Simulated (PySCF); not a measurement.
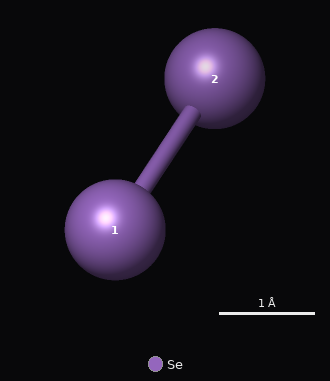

The structure (ball-and-stick view, seen at an oblique angle; atoms are numbered from 1 in the order of the input). Bond lengths as drawn: Se–Se 2.33 Å.

Single-point calculation, with input and output: Se$_{2}$ (charge +1)

Se$_{2}$, charge +1, multiplicity 2, computed with UHF/cc-pvdz-dk, mp2 (PySCF 2.14.0).

Some settings of this run were made unusual or wrong on purpose.

**Input**
```python
from pyscf import gto, scf, mp

mol = gto.M(
    atom='Se 0 0 0; Se 0 0 2.33',
    basis='cc-pvdz-dk',
    charge=1,
    spin=1,
    verbose=4,
)
mf = scf.UHF(mol)
mf = mf.sfx2c1e()
mf = mf.density_fit(auxbasis='def2-universal-jkfit')
field = 0.2  # electric field along z, atomic units
h = mf.get_hcore() + field*mol.intor('int1e_r')[2]
mf.get_hcore = lambda *args: h
e_nuc = mol.energy_nuc() - field*mol.atom_charges() @ mol.atom_coords()[:, 2]
mf.energy_nuc = lambda *args: e_nuc
mf.kernel()
mp.MP2(mf, frozen=18).kernel()
mf.dip_moment()
print('orbital energies (hartree):', [e[max(0, n-3):n+3].round(4) for e, n in zip(mf.mo_energy, mol.nelec)])
```

Hardware: 1 CPU thread, shared host.

Command:
```bash
OMP_NUM_THREADS=1 python input.py
```

**Output**
```
PySCF version 2.14.0

[INPUT] verbose = 4
[INPUT] num. atoms = 2
[INPUT] num. electrons = 67
[INPUT] charge = 1
[INPUT] spin (= nelec alpha-beta = 2S) = 1
[INPUT] symmetry False subgroup None
[INPUT] Mole.unit = angstrom
[INPUT] Symbol           X                Y                Z      unit          X                Y                Z       unit  Magmom
[INPUT]  1 Se     0.000000000000   0.000000000000   0.000000000000 AA    0.000000000000   0.000000000000   0.000000000000 Bohr   0.0
[INPUT]  2 Se     0.000000000000   0.000000000000   2.330000000000 AA    0.000000000000   0.000000000000   4.403061870237 Bohr   0.0

nuclear repulsion = 262.544573314815
number of shells = 12
number of NR pGTOs = 154
number of NR cGTOs = 54
basis = cc-pvdz-dk
ecp = {}

******** <class 'pyscf.df.df_jk.DFsfX2C1eUHF'> ********
method = DFsfX2C1eUHF
initial guess = minao
damping factor = 0
level_shift factor = 0
DIIS = <class 'pyscf.scf.diis.CDIIS'>
diis_start_cycle = 1
diis_space = 8
diis_damp = 0
SCF conv_tol = 1e-09
SCF conv_tol_grad = None
SCF max_cycles = 50
direct_scf = False
number electrons alpha = 34  beta = 33

******** <class 'pyscf.x2c.sfx2c1e.SpinFreeX2CHelper'> ********
approx = 1e
xuncontract = 1
Set gradient conv threshold to 3.16228e-05
******** <class 'pyscf.df.df.DF'> ********
auxbasis = def2-universal-jkfit
init E= -4855.83512709761
  alpha nocc = 34  HOMO = 0.263954523765907  LUMO = 0.50841367707137
  beta  nocc = 33  HOMO = -0.0159096481381589  LUMO = 0.263954523765907

WARN: HOMO 0.263954523765907 >= LUMO 0.263954523765907

cycle= 1 E= -4856.25598817195  delta_E= -0.421  |g|= 1.05  |ddm|= 6.03
  alpha nocc = 34  HOMO = -0.130489532199385  LUMO = -0.111933426423802
  beta  nocc = 33  HOMO = -0.298146406969742  LUMO = -0.111933426436852
  HOMO = -0.130489532199  LUMO = -0.111933426437  gap/eV = 0.50494
cycle= 2 E= -4853.75003302444  delta_E= 2.51  |g|=  1.9  |ddm|= 6.37
  alpha nocc = 34  HOMO = -0.00207307907920118  LUMO = 0.0405091810140703
  beta  nocc = 33  HOMO = -0.283632549780253  LUMO = 0.0363717697464951
  HOMO = -0.0020730790792  LUMO = 0.0363717697465  gap/eV = 1.04614
cycle= 3 E= -4857.44733496106  delta_E= -3.7  |g|= 0.196  |ddm|= 2.31
  alpha nocc = 34  HOMO = -0.248459297473958  LUMO = 0.162157368712053
  beta  nocc = 33  HOMO = -0.352649846701412  LUMO = 0.127506505200639
  HOMO = -0.248459297474  LUMO = 0.127506505201  gap/eV = 10.23055
cycle= 4 E= -4857.4843770799  delta_E= -0.037  |g|= 0.0609  |ddm|= 0.295
  alpha nocc = 34  HOMO = -0.281383505757075  LUMO = 0.174342565548943
  beta  nocc = 33  HOMO = -0.37493244622472  LUMO = 0.135461504138675
  HOMO = -0.281383505757  LUMO = 0.135461504139  gap/eV = 11.34293
cycle= 5 E= -4857.48870002819  delta_E= -0.00432  |g|= 0.0193  |ddm|= 0.121
  alpha nocc = 34  HOMO = -0.277653726338638  LUMO = 0.181698441265434
  beta  nocc = 33  HOMO = -0.370416708299733  LUMO = 0.140534518219734
  HOMO = -0.277653726339  LUMO = 0.14053451822  gap/eV = 11.37948
cycle= 6 E= -4857.48928233518  delta_E= -0.000582  |g|= 0.00565  |ddm|= 0.0548
  alpha nocc = 34  HOMO = -0.279658457274397  LUMO = 0.180206404897722
  beta  nocc = 33  HOMO = -0.371297298503706  LUMO = 0.138528160661976
  HOMO = -0.279658457274  LUMO = 0.138528160662  gap/eV = 11.37944
cycle= 7 E= -4857.48933161519  delta_E= -4.93e-05  |g|= 0.00238  |ddm|= 0.0207
  alpha nocc = 34  HOMO = -0.279918533526899  LUMO = 0.179910333875346
  beta  nocc = 33  HOMO = -0.371382347938332  LUMO = 0.13833533562834
  HOMO = -0.279918533527  LUMO = 0.138335335628  gap/eV = 11.38127
cycle= 8 E= -4857.4893454106  delta_E= -1.38e-05  |g|= 0.000996  |ddm|= 0.0148
  alpha nocc = 34  HOMO = -0.279795844295655  LUMO = 0.1797181600037
  beta  nocc = 33  HOMO = -0.371569025803808  LUMO = 0.138444316230082
  HOMO = -0.279795844296  LUMO = 0.13844431623  gap/eV = 11.38089
cycle= 9 E= -4857.48934866341  delta_E= -3.25e-06  |g|= 0.000347  |ddm|= 0.00841
  alpha nocc = 34  HOMO = -0.279744835055745  LUMO = 0.179628075286543
  beta  nocc = 33  HOMO = -0.371544551978091  LUMO = 0.138457126877314
  HOMO = -0.279744835056  LUMO = 0.138457126877  gap/eV = 11.37986
cycle= 10 E= -4857.48934908493  delta_E= -4.22e-07  |g|= 0.00015  |ddm|= 0.00229
  alpha nocc = 34  HOMO = -0.279748618991113  LUMO = 0.179562773723093
  beta  nocc = 33  HOMO = -0.37151482070965  LUMO = 0.138434693712447
  HOMO = -0.279748618991  LUMO = 0.138434693712  gap/eV = 11.37935
cycle= 11 E= -4857.48934916606  delta_E= -8.11e-08  |g|= 3.47e-05  |ddm|= 0.00107
  alpha nocc = 34  HOMO = -0.279748682447107  LUMO = 0.179557687279367
  beta  nocc = 33  HOMO = -0.371507956590171  LUMO = 0.138436016673779
  HOMO = -0.279748682447  LUMO = 0.138436016674  gap/eV = 11.37939
cycle= 12 E= -4857.48934916906  delta_E= -2.99e-09  |g|= 7.82e-06  |ddm|= 0.000174
  alpha nocc = 34  HOMO = -0.279748325831135  LUMO = 0.179557799519827
  beta  nocc = 33  HOMO = -0.371507966014358  LUMO = 0.138435555052253
  HOMO = -0.279748325831  LUMO = 0.138435555052  gap/eV = 11.37936
cycle= 13 E= -4857.48934916918  delta_E= -1.27e-10  |g|= 2.15e-06  |ddm|= 2.3e-05
  alpha nocc = 34  HOMO = -0.279748201406382  LUMO = 0.179557994918959
  beta  nocc = 33  HOMO = -0.371507848622268  LUMO = 0.138435474256046
  HOMO = -0.279748201406  LUMO = 0.138435474256  gap/eV = 11.37936
```

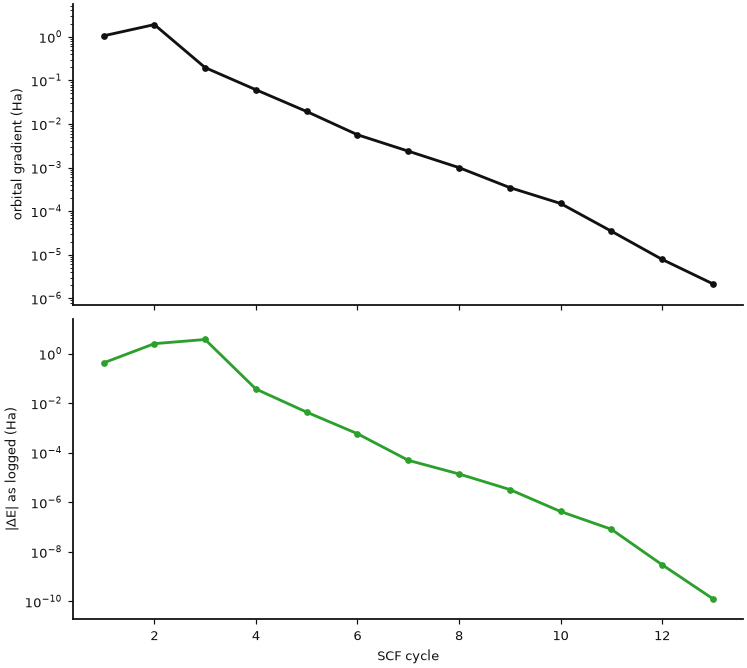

Convergence of the self-consistent field: orbital gradient and size of the energy change against the SCF cycle. The residual falls almost steadily, with no more than small rises.

```
Extra cycle  E= -4857.48934916919  delta_E= -6.37e-12  |g|= 1.1e-06  |ddm|= 4.29e-06
converged SCF energy = -4857.48934916919  <S^2> = 0.75865114  2S+1 = 2.0086325

******** <class 'pyscf.mp.dfump2.DFUMP2'> ********
nocc = (np.int64(16), np.int64(15)), nmo = (36, 36)
frozen orbitals 18
E(DFUMP2) = -4857.67548138012  E_corr = -0.186132210928093
E(SCS-DFUMP2) = -4857.66855586156  E_corr = -0.179206692367131
E_corr(same-spin) = -0.0509445700922081
E_corr(oppo-spin) = -0.135187640835885
Dipole moment(X, Y, Z, Debye):  0.00000,  0.00000, 38.30512
orbital energies (hartree): [array([-0.3975, -0.3762, -0.2797,  0.1161,  0.1599,  0.4403]), array([-0.4094, -0.377 , -0.3715,  0.1384,  0.1796,  0.2033])]
```

**Outcome**

| quantity | value |
| --- | --- |
| outcome | converged |
| SCF energy | −4857.489349 hartree |
| ⟨S²⟩ | 0.759 |
| wall time | 2.8 s |

Some settings of this run were drawn to be unusual or wrong. It converged; results that depend on the unusual settings are not reference values.

Hardware used: one thread of Intel Xeon Platinum 8259CL. The machine was shared with other jobs.
